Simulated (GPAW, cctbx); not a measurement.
# Convergence of structure factors with the cutoff: CaO

CaO (space group Fm3̄m, No. 225); a = 4.838 Å. Three structure factors of the conventional cell, by PBE in GPAW, with cutoffs from 300 eV to 750 eV on a 7 × 7 × 7 mesh. The geometry is the one relaxed with PBE.

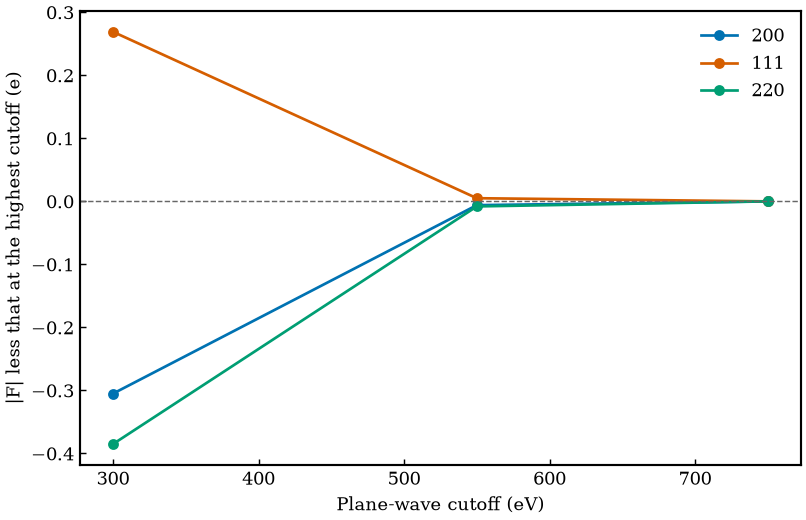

At 300 eV the worst of the three is off by 0.385 e from the last run. From 550 eV on, all three stay within 0.01 e of it. Bonding changes these structure factors by 1.69, 1.15 and 0.20 e.

Values given without a source come from calculations.

Measured cost of the runs behind these results (CaO), on shared hosts:

| program | run | level | atoms | k-mesh | cutoff | hardware | runs | wall time |
| --- | --- | --- | --- | --- | --- | --- | --- | --- |
| GPAW | SCF and density | PBE | 2 | 7×7×7 | 550 eV | 4 MPI ranks of Arm Neoverse V1 | 1 | 5.1 s |
| cctbx | structure factors | – | – | – | – | 1 thread of Arm Neoverse V1 | 3 | 0.39 to 0.42 s each |
| GPAW | SCF and density | PBE | 2 | 7×7×7 | 300 eV | 4 MPI ranks of Arm Neoverse V1 | 1 | 4.6 s |
| GPAW | SCF and density | PBE | 2 | 7×7×7 | 750 eV | 4 MPI ranks of Arm Neoverse V1 | 1 | 7.2 s |

Each time is that of one step. Some steps read the files of earlier runs, which need not all be listed here.
